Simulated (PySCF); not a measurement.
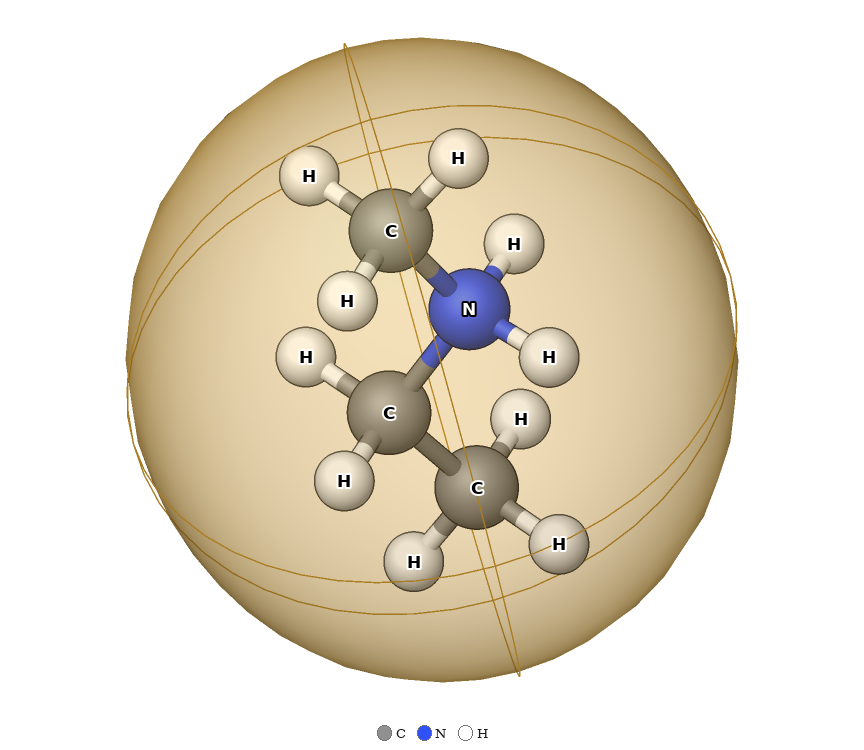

The ellipsoid shows the static dipole polarisability: its half-axes are proportional to the principal values. The species has charge +1 and is a spin singlet. Computed geometry: PBE0-D3(BJ)/def2-SVP optimisation. No frequency run is at hand to confirm it as a minimum. Computed with ωB97X-D/def2-SVPD in dichloromethane (IEF-PCM) (PySCF 2.14.0).

How large and how anisotropic is the polarisability?

Principal values 50.1, 51.9, 59.7 bohr³; mean 53.9 bohr³ (7.98 Å³); anisotropy 8.8 bohr³, so the longest axis is 1.19 times the shortest.

Timing: the TDDFT wB97X-D/def2-SVPD run behind this (14 atoms in its input) took 14 s of wall time on one thread (processor not recorded).
